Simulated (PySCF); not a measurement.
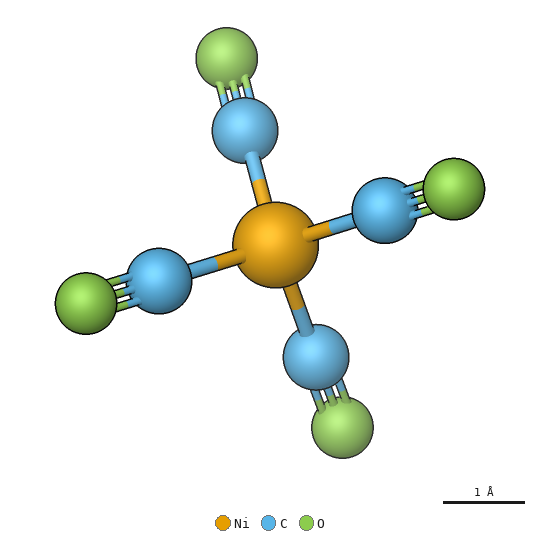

Rendered structure (ball-and-stick style). Multiple sticks mark multiple bonds (one Kekulé form).

Charge 0, singlet. The geometry was computed by an optimisation with PBE0-D3(BJ)/def2-SVP. No frequency run is at hand to confirm it as a minimum.

**Count the atoms of each element.**

C₄NiO₄, 9 atoms: 4 carbon, 1 nickel and 4 oxygen.

**How many bonds of each kind are drawn?**

4 C–O, 4 C–Ni.

More results for the same structure follow; atom numbers are the same in all pictures, views and colours differ.

**Bond orders**

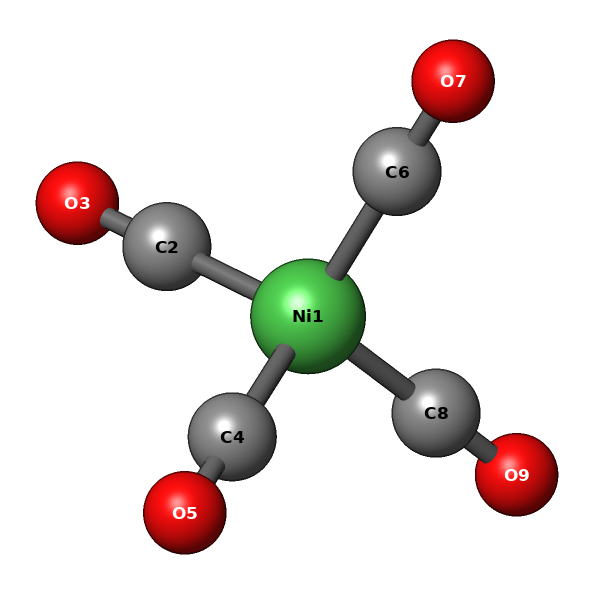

Every bond is drawn as one stick. No frequency run is at hand to confirm it as a minimum. Computed with PBE0/pcSseg-1 (pcSseg-2 on Ni) (PySCF 2.14.0).

List the Mayer bond orders of Ni1–C4, Ni1–C2, C4–O5, C2–O3 (one bond of each equivalent set). Atoms whose distances differ by more than 0.02 Å in this geometry are listed apart.

```tsv
bond	Mayer order	length (Å)
Ni1–C4	1.04	1.809
Ni1–C2	1.03	1.811
C4–O5	2.33	1.138
C2–O3	2.33	1.138
```

**Metal centre**

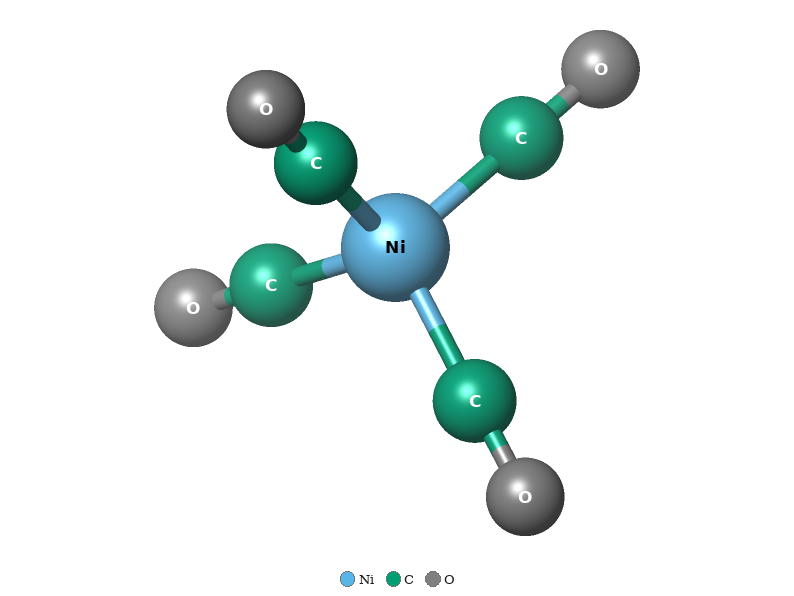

No frequency run is at hand to confirm it as a minimum.

**What is the coordination number of the metal, and which atoms bind to it?**

Ni binds 4 atoms: 4 C at 1.81 Å. The arrangement is tetrahedral.

**Give the formal oxidation state and the d-electron count.**

Ni(0), d¹⁰, counting the ligands as closed-shell ions or neutral donors.

**Levels of theory compared**

No frequency run is at hand to confirm it as a minimum. Program: PySCF 2.14.0.

Tabulate HOMO–LUMO gap (eV) at these levels: B3LYP/pcSseg-1 (pcSseg-2 on Ni); CAM-B3LYP/def2-SVPD; PBE/pcJ-1 (pcSseg-1 on Ni); PBE0/pcSseg-1 (pcSseg-2 on Ni).

| level | HOMO–LUMO gap (eV) |
| --- | --- |
| B3LYP/pcSseg-1 (pcSseg-2 on Ni) | 6.19 |
| CAM-B3LYP/def2-SVPD | 9.14 |
| PBE/pcJ-1 (pcSseg-1 on Ni) | 4.41 |
| PBE0/pcSseg-1 (pcSseg-2 on Ni) | 6.69 |

**Spin–spin coupling**

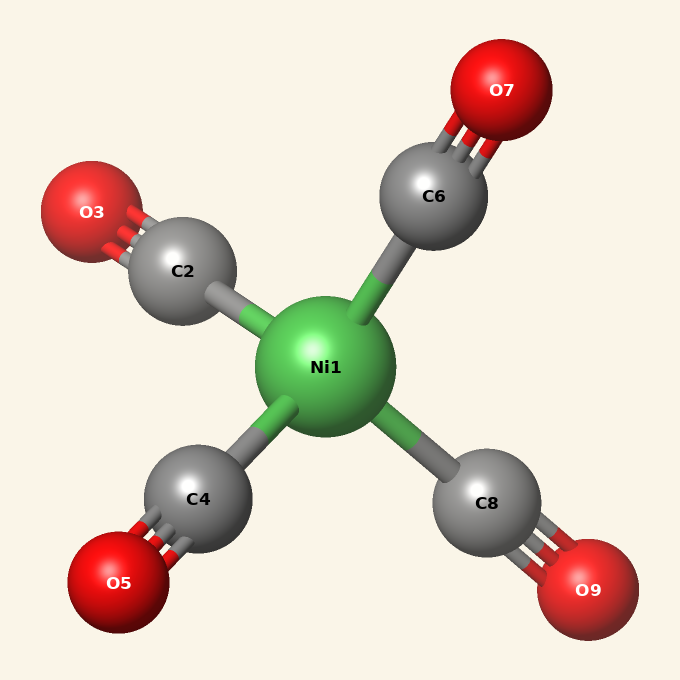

No frequency run is at hand to confirm it as a minimum. Level of theory: PBE/pcJ-1 (pcSseg-1 on Ni) indirect spin-spin coupling, non-relativistic, gas phase (PySCF 2.14.0). Isotopes: 13C, 17O.

Give the spin–spin coupling constants of these pairs, with the number of bonds between them: C2/O3, C4/O5, C6/O7, C8/O9.

```tsv
pair	bonds apart	J (Hz)
C2, O3	1	26.9
C4, O5	1	26.9
C6, O7	1	26.9
C8, O9	1	26.9
```

Run times: 5 timed runs behind this (inputs of 9 atoms) took 39 s to 2.3 min of wall time each (median 77 s), on one thread (processor not recorded). Of these: PBE0-D3(BJ)/def2-SVP geometry optimisation, 63 s; PBE/pcJ-1 Ni:pcSseg-1 indirect spin-spin coupling, 77 s; TDDFT CAM-B3LYP/def2-SVPD, 2.3 min. This isn't a like-for-like benchmark.
